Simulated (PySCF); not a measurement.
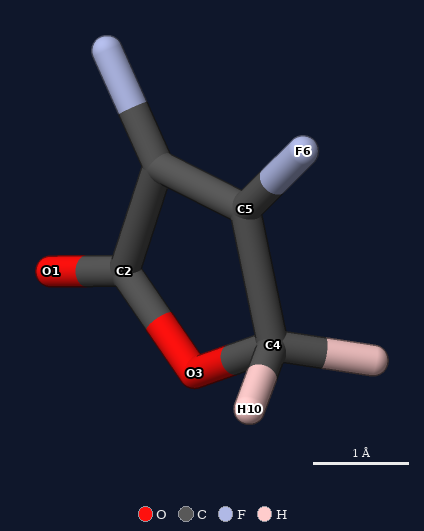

Fig. 1: The structure (stick view, seen at a tilt; atoms are numbered from 1 in the order of the input). Bond lengths as drawn: C–C 1.33 to 1.50 Å, C–F 1.32 Å, C–H 1.10 Å and C–O 1.19 to 1.41 Å.

## C$_{4}$H$_{2}$F$_{2}$O$_{2}$: spin–spin coupling calculation

C$_{4}$H$_{2}$F$_{2}$O$_{2}$, SMILES O=C1OCC(F)=C1F, computed with PBE0/3-21G indirect spin-spin coupling, non-relativistic, IEF-PCM dichloromethane (PySCF 2.14.0).

The geometry comes from this level: GFN2-xTB. It belongs to a series of runs on one base structure; here: solvent dichloromethane; PBE0/3-21G; guess vsap; aux def2-qzvpp-jkfit. Figures and captions count atoms from 1; the log counts them from 0 in places.

### Input file
```
{"job": {"kind": "j", "xc": "PBE0", "basis": "3-21G", "solvent": "dichloromethane", "scf": {"guess": "vsap", "aux": "def2-qzvpp-jkfit"}}, "charge": 0, "multiplicity": 1}
O      2.269766    -1.185599    -0.381469
C      1.205296    -0.682457    -0.210176
O      0.035872    -1.373493    -0.182793
C     -1.067758    -0.524629     0.037535
C     -0.468005     0.840831     0.151696
F     -1.234523     1.900056     0.363062
C      0.855897     0.752208     0.008500
F      1.767318     1.712802     0.041134
H     -1.588082    -0.829612     0.953680
H     -1.766900    -0.605454    -0.803698
```

The first line tells a small driver script what to run in PySCF; the rest is the geometry in Å.

Machine: 1 CPU thread, shared host.

Run as:
```bash
OMP_NUM_THREADS=1 python <driver script> task.json out
```

### Output
```
final grid: 101200 points
cycle   1  E = -499.8441212602  dE =  2.885e-02  |g| = 1.683e+00  |ddm| = 3.328e+00
cycle   2  E = -498.4050658820  dE =  1.439e+00  |g| = 3.335e+00  |ddm| = 5.225e+00
cycle   3  E = -500.4089737658  dE = -2.004e+00  |g| = 4.595e-01  |ddm| = 3.668e+00
cycle   4  E = -500.4379277635  dE = -2.895e-02  |g| = 2.170e-01  |ddm| = 5.826e-01
cycle   5  E = -500.4460275443  dE = -8.100e-03  |g| = 5.150e-02  |ddm| = 2.151e-01
cycle   6  E = -500.4464313797  dE = -4.038e-04  |g| = 1.074e-02  |ddm| = 4.690e-02
cycle   7  E = -500.4464522720  dE = -2.089e-05  |g| = 2.868e-03  |ddm| = 1.210e-02
cycle   8  E = -500.4464536912  dE = -1.419e-06  |g| = 1.354e-03  |ddm| = 3.645e-03
cycle   9  E = -500.4464540319  dE = -3.406e-07  |g| = 1.385e-04  |ddm| = 1.127e-03
cycle  10  E = -500.4464540347  dE = -2.859e-09  |g| = 8.304e-05  |ddm| = 2.101e-04
cycle  11  E = -500.4464540359  dE = -1.218e-09  |g| = 1.341e-05  |ddm| = 9.167e-05
cycle  12  E = -500.4464540360  dE = -4.377e-11  |g| = 3.672e-06  |ddm| = 2.174e-05
converged SCF energy = -500.4464540360

Indirect spin-spin couplings (Hz)
  i      j    bonds     total        FC       PSO       DSO        SD
  0 O    1 C    1     16.854     8.137     8.886    -0.169         -
  0 O    3 C    3      0.793     0.372     0.354     0.066         -
  0 O    4 C    3     -0.121    -1.173     1.004     0.048         -
  0 O    5 F    4    -10.030    -1.727    -4.098     0.185    -4.391
  0 O    6 C    2      0.233    -0.721     0.950     0.004         -
  0 O    7 F    3     -0.001     0.318    -2.105     0.026     1.760
  0 O    8 H    4     -1.624    -1.936     0.084     0.229         -
  0 O    9 H    4     -1.614    -1.926     0.083     0.229         -
  1 C    2 O    1     23.886    19.405     4.696    -0.216         -
  1 C    3 C    2     -0.748    -0.528    -0.256     0.036         -
  1 C    4 C    2     13.477    13.823    -0.464     0.119         -
  1 C    5 F    3      0.372     1.049    -0.414    -0.233    -0.030
  1 C    6 C    1     65.578    66.878    -1.742     0.442         -
  1 C    7 F    2     12.895    15.981    -4.427     0.134     1.206
  1 C    8 H    3      0.632     0.918     0.007    -0.293         -
  1 C    9 H    3      0.671     0.958     0.008    -0.295         -
  2 O    3 C    1     18.590    19.327    -0.563    -0.173         -
  2 O    4 C    2      1.442     0.387     1.096    -0.042         -
  2 O    5 F    3     10.615     3.198     7.600     0.169    -0.352
  2 O    6 C    2     -4.969    -5.162     0.233    -0.040         -
  2 O    7 F    3      4.843     2.032     2.947     0.181    -0.316
  2 O    8 H    2     -4.081    -3.601    -0.496     0.017         -
  2 O    9 H    2     -4.114    -3.634    -0.496     0.017         -
  3 C    4 C    1     41.056    41.952    -1.246     0.351         -
  3 C    5 F    2     10.074    14.296    -4.926     0.011     0.692
  3 C    6 C    2      5.543     5.403     0.068     0.071         -
  3 C    7 F    3     -4.134    -1.569    -2.283    -0.322     0.040
  3 C    8 H    1    118.522   117.120     0.264     1.137         -
  3 C    9 H    1    118.569   117.168     0.264     1.137         -
  4 C    5 F    1   -264.030  -246.487   -14.595     1.278    -4.226
  4 C    6 C    1     77.908    82.273    -4.782     0.417         -
  4 C    7 F    2     11.789    23.592   -22.255    -0.037    10.488
  4 C    8 H    2     -8.205    -8.271    -0.053     0.119         -
  4 C    9 H    2     -8.194    -8.258    -0.053     0.117         -
  5 F    6 C    2      7.598    21.310   -23.108    -0.046     9.442
  5 F    7 F    3     36.907    21.583   -16.282    -0.215    31.821
  5 F    8 H    3     -5.211    -5.673     0.624    -0.248     0.086
  5 F    9 H    3     -5.187    -5.641     0.616    -0.246     0.084
  6 C    7 F    1   -239.517  -236.955    -2.782     1.333    -1.113
  6 C    8 H    3      4.944     5.125     0.055    -0.236         -
  6 C    9 H    3      4.929     5.111     0.056    -0.238         -
  7 F    8 H    4      6.351     7.424     0.505    -1.345    -0.233
  7 F    9 H    4      6.334     7.408     0.505    -1.347    -0.232
  8 H    9 H    2    -19.056   -18.359     1.040    -1.737         -
```

### Key numbers

| quantity | value |
| --- | --- |
| outcome | converged |
| total energy | −500.446454 hartree |
| HOMO | −7.72 eV |
| LUMO | −0.98 eV |
| dipole moment | 4.88 D |
| wall time | 6.9 s |
| peak memory | 0.57 GiB |

Settings chosen away from the usual ones: solvent dichloromethane; PBE0/3-21G; guess vsap; aux def2-qzvpp-jkfit.

Hardware used: one thread of Arm Neoverse V2. The machine was shared with other jobs.
